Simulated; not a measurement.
# SiPO (doublet): trial inputs and their diagnosis

3 inputs are run for SiPO (doublet) as typed; the log has to tell whether the result can be used and what must change.

The runs use an electronic-structure code, Gaussian basis; the settings change from run to run.

25 further runs of the same task are left out: 5 for a known fault of the program, 8 that didn't finish, 12 set aside as unsound or not needed.

## (1) The geometry

The geometry is a PBE0/def2-TZVP stationary point (not a proven minimum).

3 atoms, charge 0, spin multiplicity 2.

Atoms are counted from 1 here; the program's logs count them from 0.

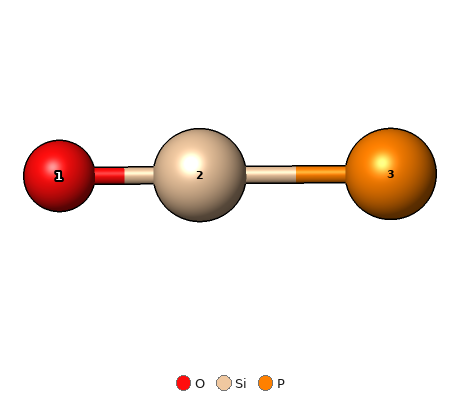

The structure; oxygen red, silicon light orange, phosphorus orange; atoms are numbered from 1 in the order of the file.

## (2) Try 1

Contents of in.yaml:

```yaml
crystal:
  periodic: [false, false, false]
  atoms:
    - {symbol: O, position_ang: [0.000000, 0.000000, 1.693600]}
    - {symbol: Si, position_ang: [0.000000, 0.000000, 0.182000]}
    - {symbol: P, position_ang: [0.000000, 0.000000, -1.875600]}
basis:
  gaussian: {orbitals: cc-pVDZ}
magnetization: {spin_polarized: false, initial_magnetization: 1}
correlation: {method: mp4, electrons: valence}
```

Launch:

```sh
$ dft run in.yaml --threads 1 --pin off --events-out ev --progress --plain --max-ram 2393MiB
```

Output:

```text
Error: YAML parse error: error: line 10 column 23: unknown variant `mp4`, expected one of mp2, rpa, ccsd, ccsd_t, bccd, bccd_t, ccsdt, ccsdt_q, ccsdt_q_b, ccsdtq, fci, sc_nevpt2, fic_nevpt4_sd, fic_mrcisd_q, fic_mrcisd_q_relaxed
  --> <input>:10:23
   |
 8 |   gaussian: {orbitals: cc-pVDZ}
 9 | magnetization: {spin_polarized: false, initial_magnetization: 1}
10 | correlation: {method: mp4, electrons: valence}
   |                       ^ unknown variant `mp4`, expected one of mp2, rpa, ccsd, ccsd_t, bccd, bccd_t, ccsdt, ccsdt_q, ccsdt_q_b, ccsdtq, fci, sc_nevpt2, fic_nevpt4_sd, fic_mrcisd_q, fic_mrcisd_q_relaxed
```

It took 0.03 s on 1 thread of Arm Neoverse V1, shared host.

Diagnosis: The run was refused. The method's name isn't one that the program knows. Fix: name one from the list in the message.

## (3) Try 2

Contents of in.yaml:

```yaml
crystal:
  periodic: [false, false, false]
  atoms:
    - {symbol: O, position_ang: [0.000000, 0.000000, 1.693600]}
    - {symbol: Si, position_ang: [0.000000, 0.000000, 0.182000]}
    - {symbol: P, position_ang: [0.000000, 0.000000, -1.875600]}
basis:
  gaussian: {orbitals: cc-pVDZ}
magnetization: {spin_polarized: false, initial_magnetization: 1}
correlation: {method: mp2, electrons: outside_noble_gas}
accuracy: high
symmetry: c1
output: {forces: true}
```

The command is unchanged.

Output:

```text
Error: YAML parse error: error: line 12 column 1: unknown field `symmetry`, expected one of crystal, accuracy, basis, kpoints, hamiltonian, magnetization, projection, total_charge, correlation, batch, efield, external_charges, scf, relax, neb, saddle, md, ramp, phonons, dielectric, real_time, elastic, magnetic_configurations, gw, evaluate, workflow, output, checkpoint, execution
  --> <input>:12:1
   |
10 | correlation: {method: mp2, electrons: outside_noble_gas}
11 | accuracy: high
12 | symmetry: c1
   | ^ unknown field `symmetry`, expected one of crystal, accuracy, basis, kpoints, hamiltonian, magnetization, projection, total_charge, correlation, batch, efield, external_charges, scf, relax, neb, saddle, md, ramp, phonons, dielectric, real_time, elastic, magnetic_configurations, gw, evaluate, workflow, output, checkpoint, execution
13 | output: {forces: true}
   |
```

It took 0.03 s on 1 thread of Arm Neoverse V1, shared host.

What is wrong: The run was refused. The input holds a key that the program doesn't read here. Cure: remove it or spell it as the reference does.

## (4) Try 3

Contents of in.yaml:

```yaml
crystal:
  periodic: [false, false, false]
  atoms:
    - {symbol: O, position_ang: [0.000000, 0.000000, 1.693600]}
    - {symbol: Si, position_ang: [0.000000, 0.000000, 0.182000]}
    - {symbol: P, position_ang: [0.000000, 0.000000, -1.875600]}
basis:
  gaussian: {orbitals: STO-3G}
magnetization: {spin_polarized: false, initial_magnetization: 1}
correlation: {method: sc_nevpt2, electrons: valence, diis_vectors: 12}
```

The command is unchanged.

Output:

```text
Error: "diis_vectors" apply only to coupled cluster; leave them out
```

It took 0.03 s on 1 thread of Arm Neoverse V1, shared host.

Diagnosis: The run was refused. It says: «"diis_vectors" apply only to coupled cluster».

## (5) How the runs ended

| try | level | ended | cause | time |
| --- | --- | --- | --- | --- |
| 1 | 'mp4'/cc-pVDZ | refused | the method's name isn't one that the program knows | 0.03 s |
| 2 | MP2 on ROHF/cc-pVDZ | refused | the input holds a key that the program doesn't read here | 0.03 s |
| 3 | 'sc_nevpt2'/STO-3G | refused | "diis_vectors" apply only to coupled cluster | 0.03 s |

3 refused.
